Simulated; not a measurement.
A series of calculations on C₂H₁₁NSi₂

## 1. Relaxation

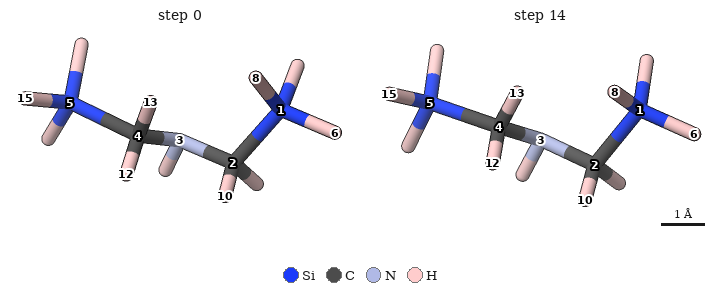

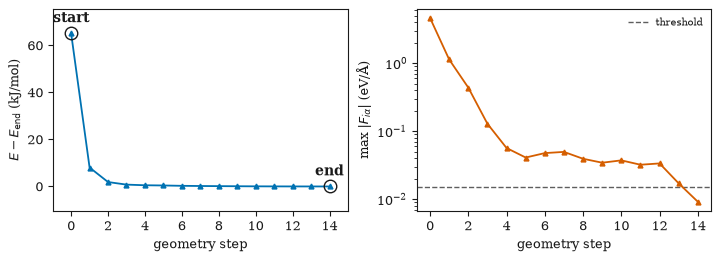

First and last geometry of a relaxation of C₂H₁₁NSi₂, with the history of the run. The picture is a stick view, seen at a tilt.

The run was meant to prepare an end point of a later path (torsion) calculation, from a guessed geometry; whether the relaxed structure still is that end point isn't judged here.

Level of theory: RKS r2SCAN/STO-3G.

Input
```yaml
crystal:
  periodic: [false, false, false]
  atoms:
    - { symbol: Si, position_ang: [1.032, 2.2365, -0.3882] }
    - { symbol: C, position_ang: [1.3939, 0.4511, -0.4793] }
    - { symbol: "N", position_ang: [0.1877, -0.4204, -0.6487] }
    - { symbol: C, position_ang: [-0.3418, -0.7379, 0.6527] }
    - { symbol: Si, position_ang: [-1.9572, -1.8045, 0.3983] }
    - { symbol: H, position_ang: [2.2377, 3.0886, -0.2908] }
    - { symbol: H, position_ang: [0.2895, 2.7364, -1.616] }
    - { symbol: H, position_ang: [0.1917, 2.6023, 0.7911] }
    - { symbol: H, position_ang: [2.0342, 0.3308, -1.3206] }
    - { symbol: H, position_ang: [2.0042, 0.1496, 0.4067] }
    - { symbol: H, position_ang: [0.5164, -1.2927, -1.0552] }
    - { symbol: H, position_ang: [0.308, -1.2902, 1.3074] }
    - { symbol: H, position_ang: [-0.7608, 0.1884, 1.1715] }
    - { symbol: H, position_ang: [-1.6357, -3.037, -0.2933] }
    - { symbol: H, position_ang: [-2.5259, -2.19, 1.7423] }
    - { symbol: H, position_ang: [-2.9966, -1.0338, -0.3336] }
basis:
  gaussian: { orbitals: STO-3G }
hamiltonian:
  xc: r2scan
relax:
  f_tol: 0.015
  max_steps: 40
```

Command:
```bash
dft run input.yaml --threads 1 --pin off --max-ram 2048MiB --backend cpu --events-out ev --progress --plain --runs-dir out
```

### Read the history and describe the run.

It converged. The energy falls by 65.2 kJ/mol in 14 geometry steps. Largest force component: 4.7 eV/Å at the start, 0.0092 eV/Å at the end. The atom that moves furthest after the best rigid fit is H7 (0.41 Å). By element the largest moves are H 0.41 Å, C 0.21 Å, Si 0.12 Å, N 0.10 Å. Among the contacts that change: N3–C4 1.440 → 1.524 Å, Si1–H7 1.519 → 1.444 Å, Si1–C2 1.824 → 1.891 Å, C4–Si5 1.952 → 1.888 Å. Among the angles between lasting bonds that change: Si5–C4–H13 101.5° → 109.7°, C2–Si1–H6 113.9° → 108.4°, H12–C4–H13 111.2° → 106.4°. Cost: 96 s on 1 thread of Intel(R) Xeon(R) Processor @ 2.70GHz (shared host), peak memory 0.17 GiB.

```json
{"step": "0", "E − E(0), kJ/mol": "0.00", "largest force component, eV/Å": "4.6606"}
{"step": "1", "E − E(0), kJ/mol": "-57.13", "largest force component, eV/Å": "1.1405"}
{"step": "2", "E − E(0), kJ/mol": "-63.31", "largest force component, eV/Å": "0.4396"}
{"step": "3", "E − E(0), kJ/mol": "-64.40", "largest force component, eV/Å": "0.1292"}
{"step": "4", "E − E(0), kJ/mol": "-64.67", "largest force component, eV/Å": "0.0568"}
{"step": "5", "E − E(0), kJ/mol": "-64.76", "largest force component, eV/Å": "0.0412"}
{"step": "6", "E − E(0), kJ/mol": "-64.91", "largest force component, eV/Å": "0.0478"}
{"step": "7", "E − E(0), kJ/mol": "-64.99", "largest force component, eV/Å": "0.0498"}
{"step": "8", "E − E(0), kJ/mol": "-65.04", "largest force component, eV/Å": "0.0395"}
{"step": "9", "E − E(0), kJ/mol": "-65.09", "largest force component, eV/Å": "0.0345"}
{"step": "10", "E − E(0), kJ/mol": "-65.13", "largest force component, eV/Å": "0.0374"}
{"step": "11", "E − E(0), kJ/mol": "-65.16", "largest force component, eV/Å": "0.0323"}
{"step": "12", "E − E(0), kJ/mol": "-65.17", "largest force component, eV/Å": "0.0337"}
{"step": "13", "E − E(0), kJ/mol": "-65.18", "largest force component, eV/Å": "0.0171"}
{"step": "14", "E − E(0), kJ/mol": "-65.18", "largest force component, eV/Å": "0.0092"}
```

Limits of the set-up: STO-3G is a minimal basis, so the numbers are rough.

## 2. Relaxation

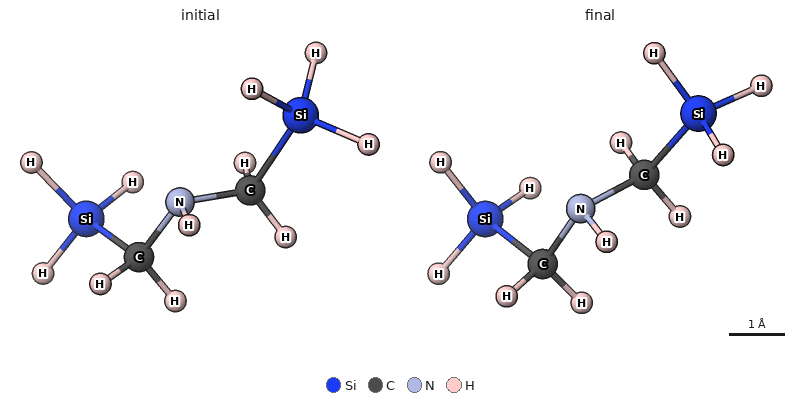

The structure of C$_{2}$H$_{11}$NSi$_{2}$ before (left) and after (right) a relaxation, at one scale.

Style: ball-and-stick. Shown from a free direction.

The run was meant to prepare an end point of a later path (torsion) calculation, from a guessed geometry; whether the relaxed structure still is that end point isn't judged here.

The calculation used RKS r2SCAN/STO-3G.

Input file:
```yaml
crystal:
  periodic: [false, false, false]
  atoms:
    - { symbol: Si, position_ang: [1.032, 2.2365, -0.3882] }
    - { symbol: C, position_ang: [1.3939, 0.4511, -0.4793] }
    - { symbol: "N", position_ang: [0.1877, -0.4204, -0.6487] }
    - { symbol: C, position_ang: [-0.3418, -0.7379, 0.6527] }
    - { symbol: Si, position_ang: [-1.9572, -1.8045, 0.3983] }
    - { symbol: H, position_ang: [2.2377, 3.0886, -0.2908] }
    - { symbol: H, position_ang: [0.2895, 2.7364, -1.616] }
    - { symbol: H, position_ang: [0.1917, 2.6023, 0.7911] }
    - { symbol: H, position_ang: [2.0342, 0.3308, -1.3206] }
    - { symbol: H, position_ang: [2.0042, 0.1496, 0.4067] }
    - { symbol: H, position_ang: [0.5164, -1.2927, -1.0552] }
    - { symbol: H, position_ang: [0.308, -1.2902, 1.3074] }
    - { symbol: H, position_ang: [-0.7608, 0.1884, 1.1715] }
    - { symbol: H, position_ang: [-3.10183, -1.11549, 0.96027] }
    - { symbol: H, position_ang: [-2.22584, -1.97187, -1.07757] }
    - { symbol: H, position_ang: [-1.80199, -3.159, 0.99095] }
basis:
  gaussian: { orbitals: STO-3G }
hamiltonian:
  xc: r2scan
relax:
  f_tol: 0.015
  max_steps: 40
```

Run as
```bash
dft run input.yaml --threads 1 --pin off --max-ram 2048MiB --backend cpu --events-out ev --progress --plain --runs-dir out
```

Summarise the run.

Answer. After 21 accepted moves (22 points after the start) the energy has fallen by 71.1 kJ/mol. The largest force component goes from 4.5 to 0.0055 eV/Å. The line search rejected the trial step at point 12 of the run, counted from 0. The largest move after the best rigid fit is that of H14, 1.04 Å. By element the largest moves are H 1.04 Å, C 0.31 Å, N 0.14 Å, Si 0.07 Å. Among the contacts that change: N3–C4 1.440 → 1.524 Å, Si1–H7 1.519 → 1.445 Å, Si1–C2 1.824 → 1.891 Å, Si5–H15 1.509 → 1.444 Å. Bond angles that change, for instance: Si5–C4–H13 101.5° → 109.7°, C2–Si1–H6 113.9° → 108.5°, H12–C4–H13 111.2° → 106.4°. Among other motions, groups turn about C4–Si5 by about 60°. Cost: 2.2 min on 1 thread of Intel(R) Xeon(R) Processor @ 2.70GHz (shared host), peak memory 0.17 GiB.

Limits of the set-up: STO-3G is a minimal basis, so the numbers are rough.

## 3. Path

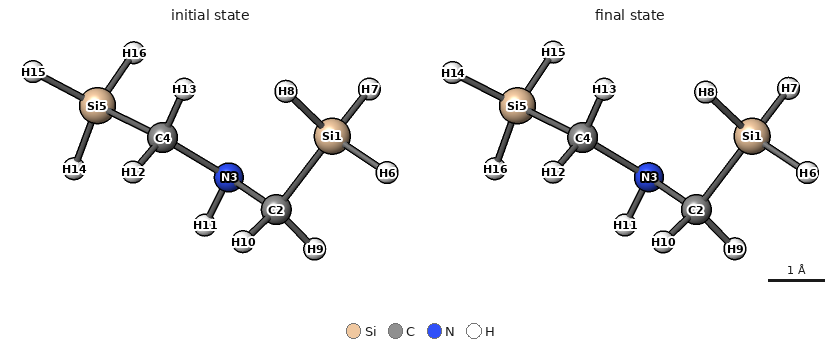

The two relaxed end points of a path for C2H11NSi2. The picture is a ball-and-stick view, seen at a tilt.

The calculation used RKS r2SCAN/STO-3G.

Set-up: 7 movable images; climbing image; force threshold 0.05 eV/Å; iteration limit 47.

Start:
```xyz
16

Si    1.0264    2.2507   -0.2726
C     1.4358    0.4248   -0.5443
N     0.1845   -0.4262   -0.7508
C    -0.5099   -0.6242    0.5909
Si   -1.9595   -1.8187    0.4045
H     2.2486    3.0151   -0.3867
H     0.0852    2.7096   -1.2674
H     0.4739    2.4724    1.0443
H     2.0307    0.3289   -1.4684
H     2.0689    0.0461    0.2849
H     0.5778   -1.3906   -0.9705
H     0.1878   -0.9703    1.3820
H    -0.8808    0.3625    0.9135
H    -1.4791   -3.0764   -0.1222
H    -2.5604   -2.0524    1.6988
H    -2.9526   -1.2741   -0.4917
```

End:
```xyz
16

Si    1.0461    2.2555   -0.0951
C     1.3425    0.4902   -0.7038
N     0.0456   -0.3071   -0.8267
C    -0.4310   -0.7004    0.5660
Si   -1.9297   -1.8410    0.4429
H     2.2553    3.0210   -0.3044
H    -0.0361    2.8680   -0.8305
H     0.7351    2.2764    1.3163
H     1.7759    0.5327   -1.7174
H     2.0881   -0.0182   -0.0578
H     0.3652   -1.2306   -1.2485
H     0.3726   -1.1679    1.1726
H    -0.7130    0.2291    1.0873
H    -2.3148   -2.2755    1.7673
H    -3.0400   -1.1544   -0.1751
H    -1.5844   -3.0004   -0.3488
```

> What barrier does the band find between them, and by what path?

The two ends have the same energy, and the highest point, image 4, lies 1.34 kcal/mol above the start. The motion is a rotation about the C4–Si5 bond by about 120°. No bond forms or breaks between the ends. The band converged in 8 iterations. The largest component of the band force went from 9.9 to 0.039 eV/Å. The climbing image converged on the top of the path. Its vibrational analysis gives one imaginary mode (127i cm⁻¹), as a transition state must have.

Energies of the converged images:

```
image  path (Å)  E (kcal/mol)
    0      0.00          0.00
    1      0.56          0.17
    2      1.12          0.65
    3      1.68          1.15
    4      2.24          1.34
    5      2.86          1.08
    6      3.47          0.51
    7      4.09          0.10
    8      4.70          0.00
```

The geometry at the top of the path:

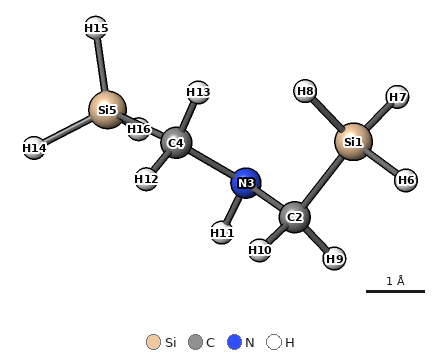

Limits of the set-up: STO-3G is a minimal basis, so the numbers are rough.

Cost: 5.4 min on 1 thread of Intel(R) Xeon(R) Processor @ 2.70GHz (shared host), peak memory 0.15 GiB.
